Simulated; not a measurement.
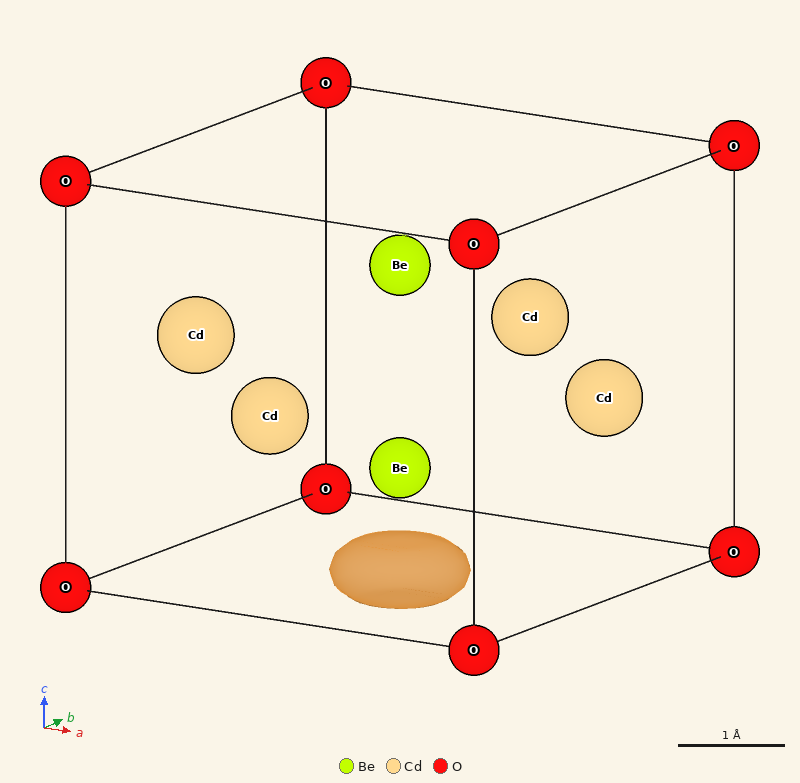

Figure 1: Be$_{2}$Cd$_{2}$O. Isosurface of the electron localisation function at 0.9 (orange), seen at an oblique angle. Core shells and regions of very low density are left out.

Space group P4/mmm; a structure generated by program, which may or may not match a known phase; spin-polarised.

The calculation used an electronic-structure code, DFT PBE, scalar-relativistic, plane waves, PAW.

Input

```
crystal:
  lattice:
    - [4.5465467984, 0.0, 0.0]
    - [0.0, 4.5465467984, 0.0]
    - [0.0, 0.0, 3.966938601]
  atoms:
    - { symbol: Be, position: [0.5, 0.5, 0.246570664], spin: 0.11 }
    - { symbol: Be, position: [0.5, 0.5, 0.753429336], spin: 0.11 }
    - { symbol: Cd, position: [0.0, 0.5, 0.5] }
    - { symbol: Cd, position: [0.5, 0.0, 0.5] }
    - { symbol: O, position: [0.0, 0.0, 0.0], spin: 0.96 }
basis:
  ecutwfc: 420
kpoints:
  mp_grid: { grid: [8, 8, 10] }
hamiltonian:
  xc: pbe
scf:
  occupations: { method: gaussian, width: 0.1 }
output:
  forces: true
  stress: true
  eigenvalues: true
  populations: true
  write_density: true
  write_potential: true
  elf: true
  volumetric_format: npy
magnetization:
  spin_polarized: true
relax:
  adjacent_minimum: "off"
  f_tol: 0.01
  max_steps: 80
  cell: { stress_tol: 0.05 }
```

Command:

```sh
dft run input.yaml --threads 1 --pin off --max-ram 2560MiB --backend cpu --events-out ev --progress --plain --runs-dir out
```

Below, planes, directions and counts refer to the conventional cell (a = 4.57 Å, b = 4.57 Å, c = 3.95 Å, α = 90.00°, β = 90.00°, γ = 90.00°).

The fields are those of the relaxed geometry.

**What do the ELF domains correspond to?**

The ELF exceeds this value in one region between bonded Be–Be atoms, counted in one cell of 5 atoms. Regions shared between cells count once.

Values along some short contacts:
Be–Be (1.97 Å): the ELF peaks at about 0.75 between the atoms. Be–Cd (2.49 Å): the ELF is about 0.30 at the midpoint (no localised pair shows between them).

The PBE cell relaxation behind this (5 atoms in its input) took 2.3 min (wall time) on one thread of AMD EPYC 7R43 (Zen 3), with a peak memory of 0.65 GiB. The host was shared, and the program was a development build.
